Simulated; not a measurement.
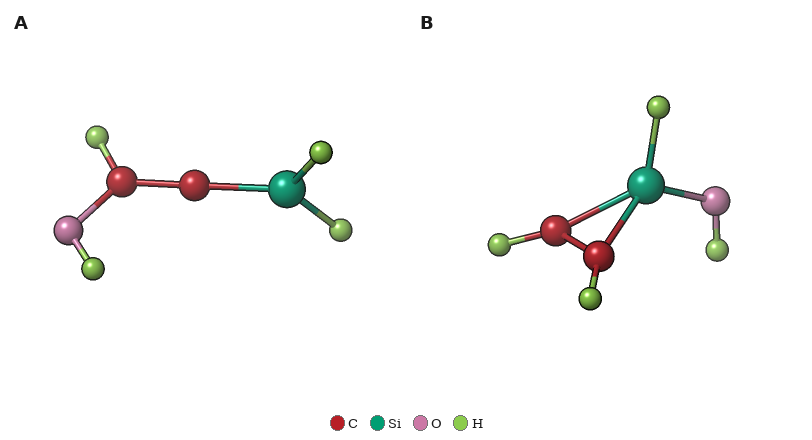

2 stationary structures of one formula. Geometries: PBE0-D4/def2-TZVP. Electronic energies: ωB97M-V/def2-TZVPP, without zero-point energy. No frequency run is at hand to confirm each as a minimum. Each is one conformer, not always the lowest.

### Which structure is the most stable?

B is lowest (Cs); A lies 211.3 kJ/mol above it (Cs).

Run times: two timed runs behind this (wB97M-V/def2-TZVPP; inputs of 8 atoms) took 8.5 s of wall time each, on 2 threads of Arm Neoverse V2. The hosts were shared with other jobs. The program was a development build.
